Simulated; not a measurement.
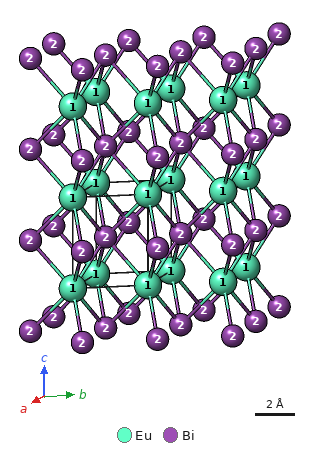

Starting structure of a crystal of EuBi (built on the WC type). A ball-and-stick model of the cell of the calculation, repeated 1 × 2 × 2 with one cell outlined, seen slightly off an axis.

Case: volume 33.088 Å^3/atom.

Level of theory: DFT PBE+U, scalar-relativistic, plane waves, PAW.

Input file:
```yaml
crystal:
  lattice:
    - [3.9869884927, 0.0, 0.0]
    - [-1.9934942463, 3.4528333193, 0.0]
    - [0.0, 0.0, 4.8070311211]
  atoms:
    - { symbol: Eu, position: [0.0, 0.0, 0.0], spin: 7.65 }
    - { symbol: Bi, position: [0.6666666667, 0.3333333333, 0.5] }
basis:
  ecutwfc: 420
  ecutrho_ratio: 4
kpoints:
  mp_grid: { grid: [8, 8, 8] }
hamiltonian:
  xc: pbe
  hubbard:
    sites:
      - { species: Eu, l: f, u_eff: 6.0, starting_ns: start.occupation_matrices }
    ns_hold: { iters: 6 }
scf:
  occupations: { method: gaussian, width: 0.05 }
  lower_state_search: "off"
output:
  forces: true
  stress: true
  eigenvalues: true
  populations: true
magnetization:
  spin_polarized: true
relax:
  f_tol: 0.04
  max_steps: 40
  cell: { stress_tol: 0.4, fix: [volume] }
```

Run as
```bash
dft run input.yaml --threads 2 --pin off --max-ram 2662MiB --backend cpu --events-out ev --progress --plain --runs-dir out
```

**Predict the outcome.**

Over 1 accepted move (2 points after the start) the energy falls by 1.2 meV per cell of the calculation. All forces vanish by symmetry, so only the cell relaxes. The pressure goes from 3.58 to 3.72 GPa. The SCF was repeated once at an unchanged geometry on a basis and grid sized afresh for the cell, which shifted the energy by less than 0.05 meV per cell of the calculation at most. No atom moves by more than 0.005 Å relative to the cell. The drawn cell changes at constant volume: a = b 3.987 → 4.000 Å (+0.3 %), c 4.807 → 4.776 Å (−0.6 %). Among the contacts that change: Eu1–Bi2 3.328 → 3.322 Å. The space group stays P-6m2 (No. 187).

History of the run:

| step | E − E(0), meV/atom | pressure, GPa | note |
| --- | --- | --- | --- |
| 0 | 0.00 | 3.58 |  |
| 1 | -0.58 | 3.73 |  |
| 2 | -0.58 | 3.72 | same geometry, new basis |

Final geometry:

```xyz
2
Lattice="3.9997 0.0000 0.0000 -1.9999 3.4639 0.0000 0.0000 0.0000 4.7765" Properties=species:S:1:pos:R:3 pbc="T T T"
Eu    1.9999    3.4639    4.7765
Bi    1.9999    1.1546    2.3882
```

Timing: the PBE+U fixed-volume relaxation behind this (2 atoms in its input) needed 46 s on 2 threads of AMD EPYC 7R43 (Zen 3), with a peak memory of 0.61 GiB. The host was shared with other jobs. The program was a development build.
